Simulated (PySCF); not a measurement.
# Run report: C$_{6}$H$_{14}$O, spin–spin coupling calculation

C$_{6}$H$_{14}$O, computed with B3LYP/pcSseg-1 H:pcJ-1 indirect spin-spin coupling, non-relativistic, gas phase (PySCF 2.14.0).

The geometry comes from this level: PBE0-D3(BJ)/def2-SVP.

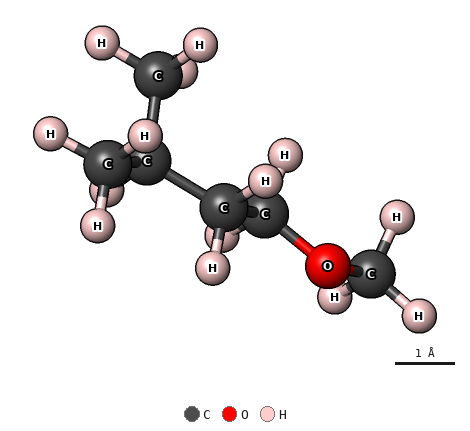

The structure (ball-and-stick view, seen at a tilt).

### Input
```
{"job": {"xc": "B3LYP", "basis": {"default": "pcSseg-1", "H": "pcJ-1"}, "nuclei": ["H", "F", "P", "Si", "B"], "kind": "j"}, "charge": 0, "multiplicity": 1}
C      3.500881    -0.003247     0.531044
O      2.240879    -0.293269     1.042352
C      1.198492     0.302398     0.326604
C     -0.113407    -0.037147     1.001254
C     -1.362590     0.392317     0.232409
C     -1.425924     1.901320     0.013444
C     -2.618281    -0.103650     0.940903
H      3.619112    -0.353536    -0.515038
H      3.717400     1.085233     0.546151
H      4.247478    -0.515158     1.154952
H      1.347941     1.401363     0.276767
H      1.190300    -0.061031    -0.725063
H     -0.131621    -1.129326     1.152937
H     -0.120915     0.413353     2.009762
H     -1.324397    -0.092200    -0.761937
H     -0.582935     2.273015    -0.588173
H     -1.410169     2.436379     0.977845
H     -2.352244     2.186118    -0.509149
H     -2.599754    -1.195982     1.077180
H     -3.526373     0.150795     0.372938
H     -2.710802     0.354363     1.939631
```

The first line tells a small driver script what to run in PySCF; the rest is the geometry in Å.

Run on 1 CPU thread, shared host.

Launched with:
```bash
OMP_NUM_THREADS=1 python <driver script> task.json out
```

### Output
```
coarse grid: 16288 points
cycle   1  E = -312.1012872920  dE =  4.534e-01  |g| = 6.923e-01  |ddm| = 3.263e+00
cycle   2  E = -311.9900389866  dE =  1.112e-01  |g| = 1.026e+00  |ddm| = 1.619e+00
cycle   3  E = -312.2031071247  dE = -2.131e-01  |g| = 1.125e-01  |ddm| = 1.089e+00
cycle   4  E = -312.2050973530  dE = -1.990e-03  |g| = 4.496e-02  |ddm| = 1.019e-01
cycle   5  E = -312.2055499751  dE = -4.526e-04  |g| = 7.346e-03  |ddm| = 4.116e-02
cycle   6  E = -312.2055604782  dE = -1.050e-05  |g| = 2.939e-03  |ddm| = 8.623e-03
cycle   7  E = -312.2055624773  dE = -1.999e-06  |g| = 2.959e-04  |ddm| = 2.316e-03
final grid: 153664 points
cycle   8  E = -312.2750647533  dE = -6.362e-05  |g| = 7.720e-03  |ddm| = 2.762e-02
cycle   9  E = -312.2750559524  dE =  8.801e-06  |g| = 9.975e-03  |ddm| = 1.279e-02
cycle  10  E = -312.2750788135  dE = -2.286e-05  |g| = 1.031e-03  |ddm| = 7.457e-03
cycle  11  E = -312.2750790082  dE = -1.947e-07  |g| = 2.596e-04  |ddm| = 1.135e-03
cycle  12  E = -312.2750790203  dE = -1.213e-08  |g| = 6.332e-05  |ddm| = 2.442e-04
cycle  13  E = -312.2750790212  dE = -8.533e-10  |g| = 1.964e-05  |ddm| = 6.862e-05
```

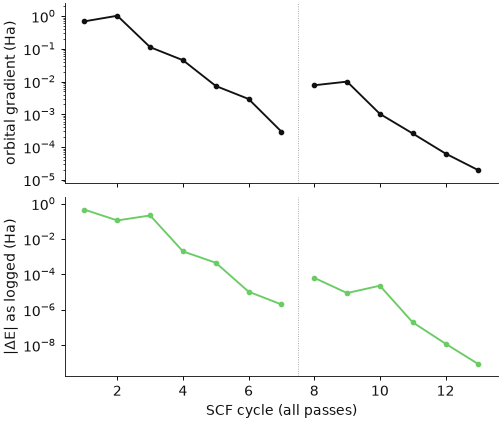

Convergence of the self-consistent field: orbital gradient and size of the energy change against the SCF cycle. The dotted line marks the change from a coarse to the final integration grid. The first 7 cycles use a coarse grid, the final grid takes over at cycle 8, and the field converges after 13 cycles in all.

```
converged SCF energy = -312.2750790212

Indirect spin-spin couplings (Hz)
  i      j    bonds     total        FC       PSO       DSO        SD
  7 H    8 H    2     -9.331    -9.145     2.075    -2.261         -
  7 H    9 H    2    -12.282   -12.032     2.217    -2.468         -
  7 H   10 H    4      0.721     0.850     0.411    -0.540         -
  7 H   11 H    4      0.452     0.267    -1.273     1.458         -
  7 H   12 H    5     -0.174    -0.028     0.542    -0.688         -
  8 H    9 H    2    -12.281   -12.031     2.216    -2.467         -
  8 H   10 H    4      0.405     0.184    -1.400     1.622         -
  8 H   11 H    4      0.670     0.832     0.567    -0.728         -
  9 H   10 H    4     -0.748    -0.419     1.477    -1.807         -
  9 H   11 H    4     -0.831    -0.499     1.474    -1.806         -
  9 H   12 H    5     -0.249    -0.098     0.672    -0.823         -
  9 H   13 H    5     -0.226    -0.069     0.712    -0.869         -
 10 H   11 H    2     -9.076    -9.082     1.398    -1.392         -
 10 H   12 H    3     13.478    13.877     2.189    -2.589         -
 10 H   13 H    3      6.447     6.450    -0.095     0.092         -
 10 H   14 H    4     -0.288    -0.189     0.327    -0.425         -
 10 H   15 H    5      0.221    -0.240    -2.313     2.774         -
 10 H   19 H    5     -0.253    -0.123     0.834    -0.964         -
 11 H   12 H    3      3.902     3.965     0.234    -0.297         -
 11 H   13 H    3     13.582    13.978     2.182    -2.578         -
 11 H   15 H    5      0.196     0.038    -0.870     1.029         -
 11 H   19 H    5     -0.237    -0.138     0.666    -0.765         -
 12 H   13 H    2    -14.488   -14.569     1.576    -1.495         -
 12 H   14 H    3      3.366     3.378     0.022    -0.034         -
 12 H   15 H    4     -0.689    -0.446     1.303    -1.546         -
 12 H   16 H    4     -0.492    -0.282     1.229    -1.438         -
 12 H   17 H    4      1.917     2.139     1.463    -1.685         -
 12 H   20 H    4     -0.380    -0.292     0.234    -0.321         -
 13 H   14 H    3     12.741    13.107     2.213    -2.580         -
 13 H   15 H    4     -0.380    -0.244     0.433    -0.570         -
 13 H   17 H    4     -0.553    -0.341     1.198    -1.410         -
 13 H   18 H    4     -0.336    -0.244     0.271    -0.363         -
 13 H   19 H    4     -0.466    -0.247     1.240    -1.459         -
 14 H   15 H    3      4.417     4.474     0.058    -0.115         -
 14 H   16 H    3     14.236    14.628     2.279    -2.671         -
 14 H   17 H    3      2.966     3.057     0.261    -0.352         -
 14 H   18 H    3      3.624     3.699     0.199    -0.274         -
 14 H   19 H    3      3.943     4.023     0.192    -0.272         -
 14 H   20 H    3     14.393    14.795     2.302    -2.703         -
 15 H   16 H    2    -13.685   -13.606     2.147    -2.225         -
 15 H   17 H    2    -14.310   -14.218     2.220    -2.312         -
 15 H   18 H    4      3.406     3.640     1.513    -1.747         -
 15 H   19 H    4     -0.214     0.015     1.199    -1.428         -
 15 H   20 H    4     -0.497    -0.254     1.312    -1.555         -
 16 H   17 H    2    -14.177   -14.076     2.208    -2.309         -
 16 H   18 H    4     -0.549    -0.306     1.304    -1.547         -
 16 H   19 H    4     -0.389    -0.238     0.497    -0.647         -
 17 H   20 H    4     -0.380    -0.252     0.339    -0.467         -
 18 H   19 H    2    -13.784   -13.658     2.334    -2.460         -
 18 H   20 H    2    -13.981   -13.880     2.243    -2.344         -
 19 H   20 H    2    -13.883   -13.779     2.264    -2.368         -
```

### Key numbers

- outcome: converged
- total energy: −312.275079 hartree
- HOMO: −7.06 eV
- LUMO: 1.10 eV
- dipole moment: 1.15 D
- wall time: 42 s
- peak memory: 1.4 GiB

Hardware used: one thread of AMD EPYC 9R45. The machine was shared with other jobs.
